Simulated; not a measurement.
# Electronic density of states of liquid 65SiO₂-11Li₂O-11Na₂O-14SrO (mol %) at 2000 K

Liquid 65SiO₂-11Li₂O-11Na₂O-14SrO (mol %) at 2000 K. The cell, 106 atoms, is a snapshot of molecular dynamics with a classical force field. Calculated with the PBE functional (a plane-wave cutoff of 420 eV and the Γ point alone). The curves show what each element contributes.

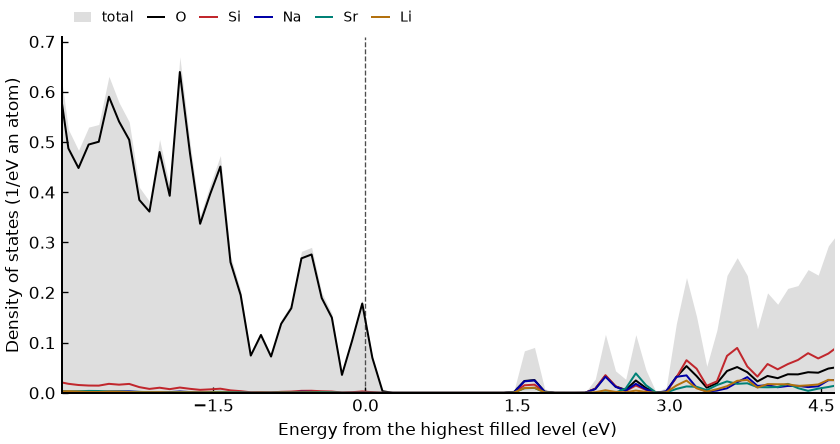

Filled and empty levels are 1.6 eV apart. Only the Γ point was run; other k-points may narrow this a little. The uppermost 1.5 eV of filled states are almost all O p. The coloured curves come from projections on atomic orbitals, which miss part of the empty states. The lone peak at 1.6 eV is a single level: the Γ point catches only the bottom of that band, and more k-points would fill the empty stretch above it. PBE as a rule gives too small a gap. This cell is one sample of the disorder; single levels at the edges of the gap, and with them its width, differ from sample to sample.

The run (SCF and DOS, PBE, Na8Sr5Li8Si24O61, 106 atoms, k-mesh 1×1×1, cutoff 420 eV) took 30 s on 4 threads of Arm Neoverse V1, shared host.
